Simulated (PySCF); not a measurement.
**C₆H₁₄Si₃ (SMILES C#C[SiH2][SiH2][SiH2]C1CCC1): density, localisation and related maps**

```xyz
23

C     4.5070   -1.2568    1.4503
C     4.2166   -0.3558    0.7088
Si    3.7301    1.0062   -0.4464
Si    1.5245    0.6985   -1.0877
Si   -0.0272    0.6120    0.6303
C    -1.7948    0.4224   -0.0442
C    -2.9366    0.1974    0.9681
C    -3.4276   -0.9935    0.1348
C    -2.1463   -0.9243   -0.7071
H     4.7709   -2.0406    2.1018
H     4.7299    0.9770   -1.5241
H     3.9437    2.2554    0.3007
H     1.1787    1.7784   -2.0324
H     1.4328   -0.5109   -1.9248
H    -0.0193    1.8153    1.4770
H     0.2082   -0.5238    1.5344
H    -2.0364    1.2513   -0.7135
H    -2.5823   -0.0924    1.9563
H    -3.6389    1.0219    1.0807
H    -4.3254   -0.7688   -0.4387
H    -3.5856   -1.9213    0.6823
H    -2.2860   -0.9011   -1.7870
H    -1.4406   -1.7195   -0.4681
```

Geometry: GFN2-xTB.

Theory: PBE0/pcSseg-1, SCF density, gas phase, non-relativistic (PySCF).

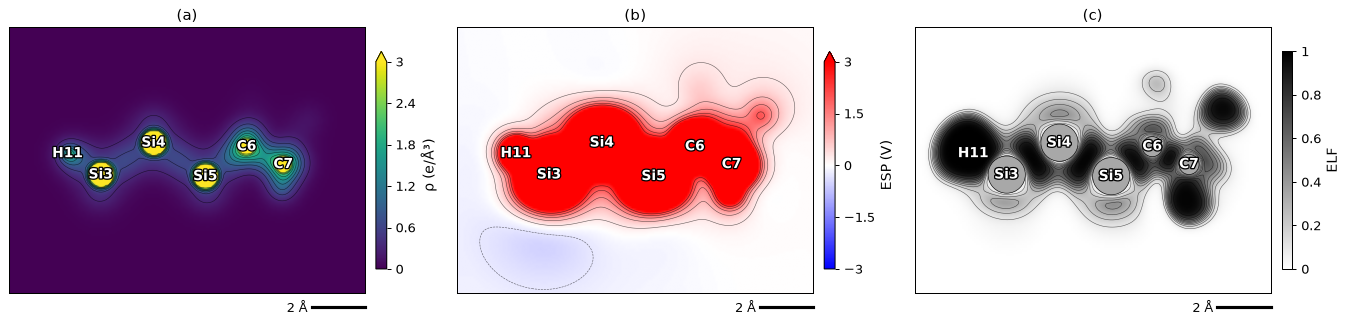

Figure 1. (a) total electron density; (b) molecular electrostatic potential; (c) ELF on the plane of atoms Si3, Si4 and Si5. Grey discs cover the atomic cores in the ELF map.

What does the map show?

The section cuts through Si, C and H sites. Si–Si (2.32 Å): ρ at the midpoint is about 0.65 e/Å³; the ELF peaks at about 1 between the atoms, as expected for a shared electron pair. C–Si (1.90 Å): ρ at the midpoint is about 0.91 e/Å³; the ELF peaks at about 0.95 between the atoms: a covalent bond. Si–H (1.47 Å): ρ at the midpoint is about 0.8 e/Å³; the ELF climbs to about 1 towards the hydrogen, as it does in any bond to H. In this plane, outside the dense part of the molecule, the potential is most negative (−0.5 V) near C2, which lies off the plane.

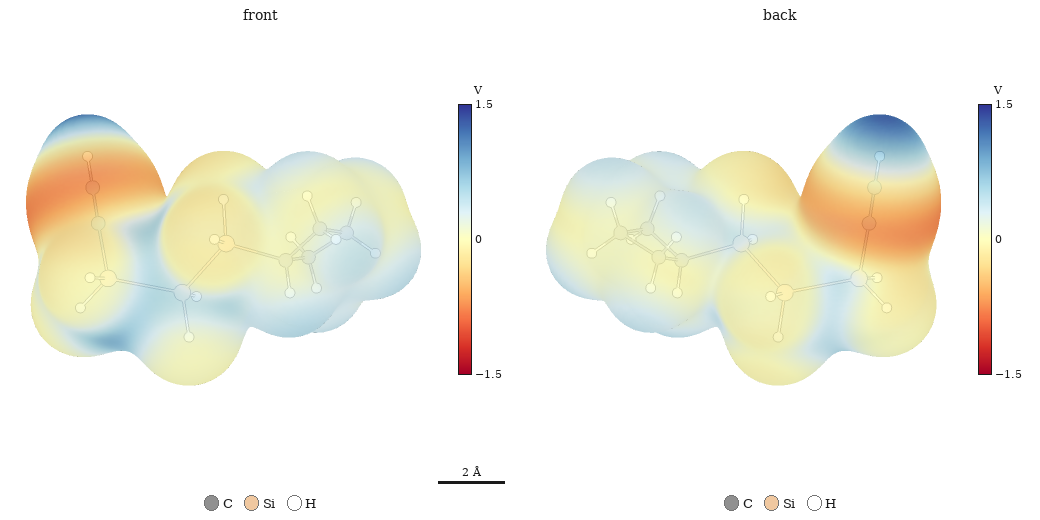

Figure 2. The electrostatic potential painted on the density surface at 0.001 e/bohr³, seen from the front and from behind; red is negative and blue positive.

Which sites attract a positive test charge, and which a negative one?

A positive charge is drawn to the negative regions and a negative charge to the positive ones. The most negative region (about −0.8 V) lies over C1 and C2, the most positive (about +1.2 V) over H10.

What dipole moment does the calculation give?

Its dipole moment is 1.32 D.

The PBE0/pcSseg-1 NMR shielding run behind this (23 atoms in its input) needed 2.2 min (wall time) on one thread of Arm Neoverse N1, with a peak memory of 1.1 GiB. The host was shared, so the time is rough.
